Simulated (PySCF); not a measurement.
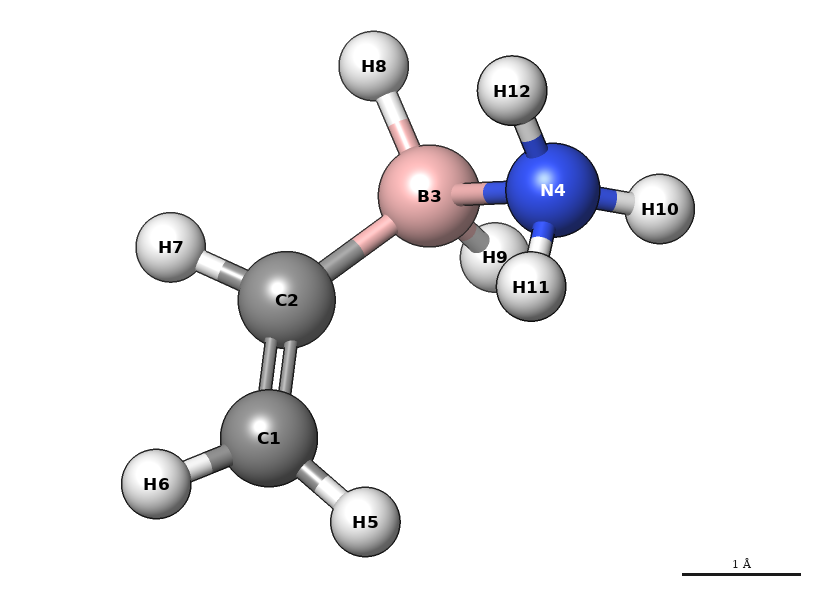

Orthographic view with a scale bar. Geometry: a frame of a GFN2-xTB molecular-dynamics simulation, not a minimum.

Reconstruct the coordinates (Å) as seen: x to the right, y up, z towards the viewer, origin at the mean of the atomic positions.

```xyz
12
C2H8BN
C   -1.11  -1.39   0.29
C   -0.96  -0.22  -0.31
B    0.25   0.66  -0.79
N    1.30   0.71   0.55
H   -0.30  -2.10   0.56
H   -2.07  -1.78   0.67
H   -1.95   0.23  -0.52
H   -0.22   1.76  -1.00
H    0.81   0.14  -1.68
H    2.20   0.55   0.13
H    1.11  -0.11   1.09
H    0.95   1.56   1.00
```

Time and hardware: the PBE0/pcSseg-1 NMR shielding run behind this (12 atoms in its input) took 16 s (wall time) on one thread (processor not recorded).
